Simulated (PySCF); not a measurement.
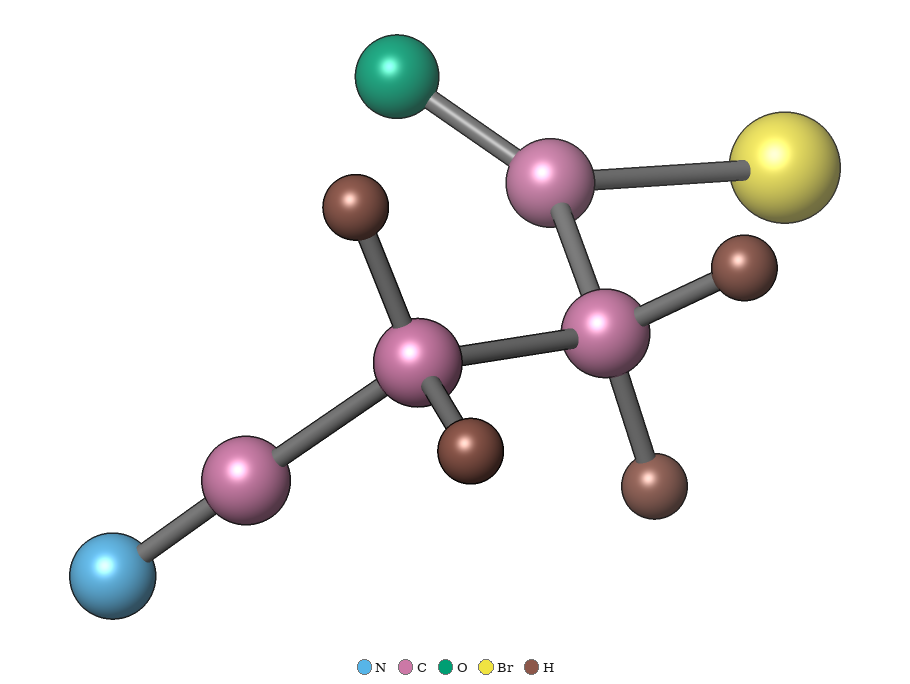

Computed geometry: GFN2-xTB optimisation. No frequency run is at hand to confirm it as a minimum. Properties computed with PBE0/def2-SVPD, gas phase (PySCF 2.14.0). Excitations: vertical, linear response.

Computed properties:

The species is C4H4BrNO (`N#CCCC(=O)Br`).
- dipole moment: 4.88 D
- HOMO energy (Kohn–Sham orbital): −8.63 eV
- LUMO energy (Kohn–Sham orbital): −1.71 eV
- HOMO–LUMO gap: 6.91 eV
- mean static polarisability: 76.0 bohr³
- lowest vertical singlet excitation: 4.98 eV
- its oscillator strength: 0.000
- brightest of the 8 lowest singlets: 7.50 eV
- its oscillator strength: 0.10

The geometry is semi-empirical. Around Br such bond lengths and angles can be off by a tenth of an ångström or more and by several degrees, and values that hang on the shape move with them.

The TDDFT PBE0/def2-SVPD run behind this (11 atoms in its input) needed 90 s of wall time on one thread (processor not recorded).
